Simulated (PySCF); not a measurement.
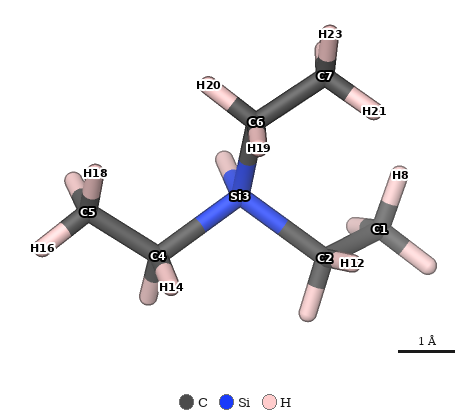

The structure as given in the input (stick view, seen at a tilt; atoms are numbered from 1 in the order of the input).

# Run report: C6H16Si, geometry relaxation

System: C6H16Si.
Method: PBE0-D3(BJ)/def2-SVP geometry optimisation from a GFN2-xTB Hessian, gas phase (PySCF 2.14.0).

### Log
```
step      E/eV     max force
  0    -14343.61602   1.2564
  1    -14343.71592   0.2957
  2    -14343.72032   0.0670
  3    -14343.72214   0.1196
  4    -14343.72267   0.0313
  5    -14343.72314   0.0361
  6    -14343.72352   0.0570
  7    -14343.72370   0.0293
  8    -14343.72377   0.0583
  9    -14343.72372   0.0478
 10    -14343.72378   0.0186
```

### Trajectory as extended XYZ (Å, eV, eV/Å), 4 of the 11 frames kept, from step=0 to step=10
```
23
Properties=species:S:1:pos:R:3:forces:R:3 step=0 energy=-14343.61602
C     2.6990   -0.4895   -0.6887   -0.2940  -0.0890   0.3960
C     1.6518   -0.7116    0.3973   -0.1690   0.2420  -0.6830
Si   -0.1341   -0.3544   -0.1836   -0.0230   0.0190   1.2560
C    -1.3288   -1.4733    0.7977   -0.1700   0.4470  -0.5130
C    -2.7944   -1.2364    0.4557    0.4900  -0.1000   0.1400
C    -0.5985    1.4773    0.1043    0.4900  -0.2650  -0.3660
C     0.3830    2.4700   -0.5097   -0.3610  -0.3590   0.2150
H     2.6726    0.5355   -1.0489    0.0880   0.4420  -0.2520
H     3.7001   -0.6918   -0.3107    0.4430  -0.0480   0.0530
H     2.5157   -1.1477   -1.5343    0.0050  -0.2370  -0.4390
H     1.7269   -1.7428    0.7458   -0.1490  -0.3950   0.1970
H     1.8957   -0.0816    1.2547   -0.0870   0.2310   0.4130
H    -0.2564   -0.6626   -1.6221   -0.0150  -0.0820  -0.4610
H    -1.1879   -1.3231    1.8696    0.2550   0.1030   0.3970
H    -1.0862   -2.5186    0.6019    0.2660  -0.4020  -0.0780
H    -3.4406   -1.9147    1.0109   -0.3440  -0.2220   0.1720
H    -2.9688   -1.3933   -0.6059   -0.2110  -0.0440  -0.4780
H    -3.0838   -0.2173    0.6993   -0.2570   0.4420   0.0680
H    -0.6732    1.6755    1.1759   -0.0860  -0.1160   0.4320
H    -1.5900    1.6655   -0.3106   -0.4460  -0.0620  -0.1100
H     1.3677    2.3623   -0.0617    0.4870   0.0410   0.1250
H     0.4757    2.3046   -1.5805    0.1320   0.0240  -0.4950
H     0.0499    3.4948   -0.3513   -0.0440   0.4300   0.0120
23
Properties=species:S:1:pos:R:3:forces:R:3 step=3 energy=-14343.72214
C     2.7234   -0.4429   -0.6598   -0.0400  -0.0270  -0.0360
C     1.6366   -0.7537    0.3714    0.0640   0.0570   0.0290
Si   -0.1366   -0.3659   -0.1720   -0.0050  -0.0270   0.0580
C    -1.3389   -1.4478    0.8067   -0.0330   0.0070  -0.0230
C    -2.8142   -1.2304    0.4789    0.0170  -0.0130   0.0070
C    -0.5729    1.4563    0.0887    0.0320   0.0160  -0.0220
C     0.3840    2.4641   -0.5433   -0.0140  -0.0070   0.0150
H     2.7304    0.6215   -0.9501   -0.0110  -0.0740   0.0330
H     3.7292   -0.6828   -0.2780   -0.0070   0.0000  -0.0170
H     2.5731   -1.0257   -1.5863    0.0180   0.0610   0.0950
H     1.6730   -1.8248    0.6473    0.0030   0.0680  -0.0290
H     1.8272   -0.2012    1.3138   -0.0200  -0.0640  -0.0990
H    -0.2722   -0.6863   -1.6357    0.0010  -0.0010  -0.0030
H    -1.1535   -1.2734    1.8822    0.0040   0.0040  -0.0060
H    -1.0579   -2.5002    0.6256    0.0000  -0.0090   0.0010
H    -3.4678   -1.9100    1.0486   -0.0050   0.0010   0.0010
H    -3.0192   -1.4000   -0.5906   -0.0010   0.0000   0.0030
H    -3.1348   -0.2024    0.7104   -0.0040   0.0070   0.0020
H    -0.6400    1.6255    1.1788    0.0000  -0.0010   0.0050
H    -1.5961    1.6103   -0.2969   -0.0010  -0.0020  -0.0010
H     1.3942    2.3895   -0.1109    0.0010   0.0000  -0.0010
H     0.4827    2.3055   -1.6290    0.0010  -0.0010  -0.0090
H     0.0455    3.5018   -0.3943   -0.0020   0.0050  -0.0020
23
Properties=species:S:1:pos:R:3:forces:R:3 step=7 energy=-14343.72370
C     2.7322   -0.4264   -0.6387    0.0010  -0.0030  -0.0130
C     1.6359   -0.7712    0.3676    0.0170   0.0010   0.0090
Si   -0.1348   -0.3712   -0.1720    0.0030  -0.0020   0.0160
C    -1.3419   -1.4491    0.8053   -0.0030  -0.0080   0.0020
C    -2.8172   -1.2229    0.4869   -0.0100   0.0010  -0.0020
C    -0.5628    1.4532    0.0883   -0.0120   0.0070   0.0020
C     0.3754    2.4621   -0.5681    0.0080   0.0030  -0.0040
H     2.7509    0.6485   -0.8791   -0.0030  -0.0240   0.0100
H     3.7332   -0.6930   -0.2621   -0.0100   0.0010  -0.0070
H     2.5844   -0.9638   -1.5898    0.0050   0.0160   0.0240
H     1.6688   -1.8509    0.6021    0.0020   0.0210  -0.0090
H     1.8183   -0.2580    1.3303   -0.0070  -0.0120  -0.0250
H    -0.2735   -0.6880   -1.6369    0.0010  -0.0010   0.0050
H    -1.1497   -1.2801    1.8807   -0.0010   0.0010  -0.0100
H    -1.0674   -2.5030    0.6195   -0.0030   0.0070   0.0010
H    -3.4715   -1.9011    1.0579    0.0030   0.0030  -0.0020
H    -3.0301   -1.3874   -0.5821    0.0030   0.0010   0.0080
H    -3.1320   -0.1940    0.7240    0.0030  -0.0060   0.0000
H    -0.6105    1.6284    1.1790    0.0030  -0.0020  -0.0120
H    -1.5946    1.6015   -0.2778    0.0110   0.0000   0.0030
H     1.3928    2.4019   -0.1502   -0.0090   0.0000  -0.0040
H     0.4601    2.2931   -1.6540   -0.0020  -0.0010   0.0090
H     0.0292    3.4985   -0.4253    0.0010  -0.0030  -0.0010
23
Properties=species:S:1:pos:R:3:forces:R:3 step=10 energy=-14343.72378
C     2.7421   -0.4097   -0.6161    0.0130   0.0060  -0.0050
C     1.6362   -0.7943    0.3632   -0.0130   0.0050  -0.0040
Si   -0.1318   -0.3744   -0.1691   -0.0020  -0.0040  -0.0020
C    -1.3439   -1.4478    0.8077    0.0020  -0.0040  -0.0040
C    -2.8185   -1.2145    0.4918   -0.0010   0.0030   0.0040
C    -0.5540    1.4515    0.0909    0.0060   0.0030   0.0010
C     0.3629    2.4597   -0.5964   -0.0010  -0.0030   0.0010
H     2.7754    0.6758   -0.7963    0.0030  -0.0060   0.0010
H     3.7370   -0.7094   -0.2485   -0.0080   0.0040  -0.0060
H     2.5946   -0.8920   -1.5952    0.0020   0.0000  -0.0020
H     1.6649   -1.8825    0.5495   -0.0030  -0.0120   0.0010
H     1.8111   -0.3255    1.3480    0.0030   0.0070   0.0170
H    -0.2755   -0.6878   -1.6340   -0.0020  -0.0010  -0.0010
H    -1.1498   -1.2818    1.8829    0.0010   0.0010   0.0030
H    -1.0747   -2.5024    0.6195    0.0000   0.0020   0.0010
H    -3.4745   -1.8919    1.0616   -0.0010   0.0000   0.0000
H    -3.0332   -1.3747   -0.5771   -0.0010   0.0000  -0.0020
H    -3.1286   -0.1852    0.7329    0.0000  -0.0010   0.0000
H    -0.5764    1.6347    1.1808    0.0000   0.0010  -0.0020
H    -1.5944    1.5934   -0.2517    0.0020  -0.0010   0.0010
H     1.3886    2.4136   -0.1983   -0.0010   0.0000  -0.0010
H     0.4273    2.2773   -1.6812   -0.0010   0.0000   0.0010
H     0.0104    3.4946   -0.4596    0.0000   0.0020   0.0000
```

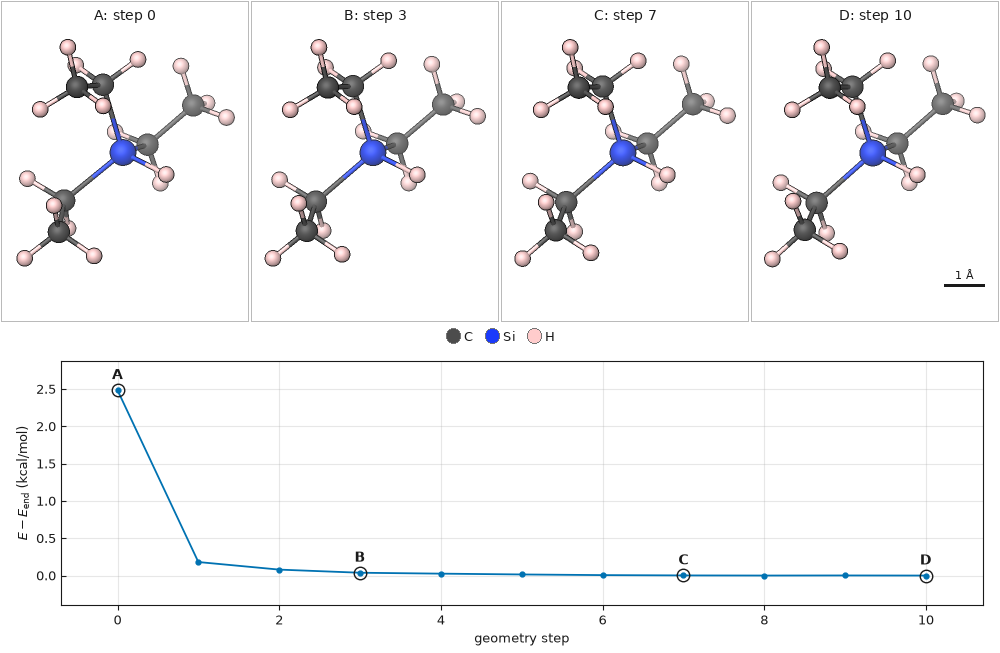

Frames of the relaxation (ball-and-stick view, seen at an oblique angle) above the curves, on which the letters mark them (steps are counted from 0).

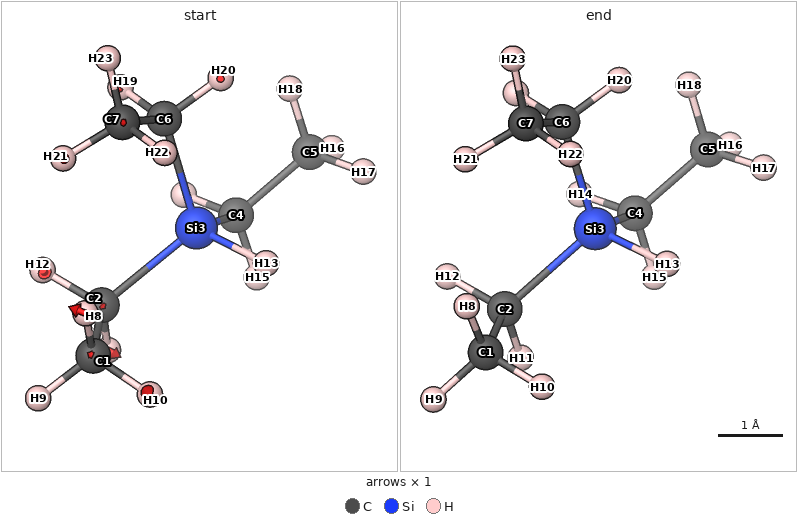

Before (left) and after (right) the relaxation, at one scale (ball-and-stick view, seen at an oblique angle). The red arrows give the displacements, at true length. Over 10 geometry steps the energy falls by 2.49 kcal/mol. Largest force component: 1.3 eV/Å at the start, 0.017 eV/Å at the end. The atom that moves furthest after the best rigid fit is H8 (0.31 Å). By element the largest moves are H 0.31 Å, C 0.12 Å, Si 0.02 Å. Among the contacts that change: Si3–H13 1.476 → 1.505 Å, C2–Si3 1.912 → 1.894 Å, C1–H10 1.087 → 1.101 Å, C4–H14 1.092 → 1.105 Å. Among the angles that change: C1–C2–Si3 113.4° → 116.1°, Si3–C4–H14 110.1° → 107.7°, Si3–C6–H19 109.8° → 107.5°. (Atoms are counted from 1 in the order of the input.)

This output came from the following input.

### Input
```
{"job": {"kind": "geom", "xc": "PBE0", "basis": "def2-SVP", "d3": "d3bj", "grid": 1, "maxiter": 40}, "charge": 0, "multiplicity": 1}
C      2.698965    -0.489495    -0.688682
C      1.651847    -0.711554     0.397344
Si    -0.134130    -0.354382    -0.183564
C     -1.328766    -1.473306     0.797724
C     -2.794410    -1.236370     0.455749
C     -0.598515     1.477317     0.104331
C      0.382957     2.469968    -0.509687
H      2.672559     0.535469    -1.048928
H      3.700144    -0.691809    -0.310701
H      2.515704    -1.147668    -1.534294
H      1.726912    -1.742791     0.745820
H      1.895665    -0.081595     1.254708
H     -0.256401    -0.662635    -1.622079
H     -1.187942    -1.323126     1.869557
H     -1.086202    -2.518649     0.601939
H     -3.440647    -1.914674     1.010933
H     -2.968803    -1.393290    -0.605894
H     -3.083791    -0.217258     0.699323
H     -0.673186     1.675518     1.175918
H     -1.589995     1.665539    -0.310591
H      1.367689     2.362330    -0.061702
H      0.475691     2.304638    -1.580536
H      0.049900     3.494809    -0.351310
```

The first line tells a small driver script what to run in PySCF; the rest is the geometry in Å.

Run as:
```bash
OMP_NUM_THREADS=1 python <driver script> task.json out
```

### Results in brief

- outcome: converged
- total energy: −527.122131 hartree
- hardware: 1 CPU thread, shared host
- wall time: 1.9 min
- peak memory: 0.78 GiB

Hardware: one thread of AMD EPYC 9B45. The machine was shared with other jobs.
